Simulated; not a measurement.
# Band gap in an electric field: F-CC-F chair three layers, AA

Runs of an F-CC-F chair three layers, AA, by PBE; each point is a run of its own.

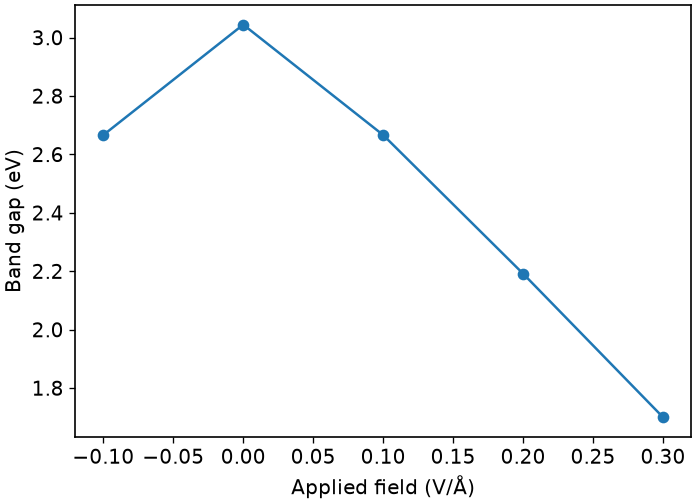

Without a field the gap is 3.04 eV; at 0.3 V/Å it is 1.70 eV.

Unless a measurement is named, the values are calculated.

Wall times in the study that this comes from, which may hold more runs than are used here (PBE-D3(BJ), CF, 12 atoms, k-mesh 24×24×1, cutoff 420 eV), all on 4 threads of Intel Xeon at 2.50GHz (Skylake/Cascade Lake), shared host:

| run | runs | wall time |
| --- | --- | --- |
| SCF, bands and DOS | 1 | 47 s |
| SCF and bands | 4 | 50 to 55 s each |
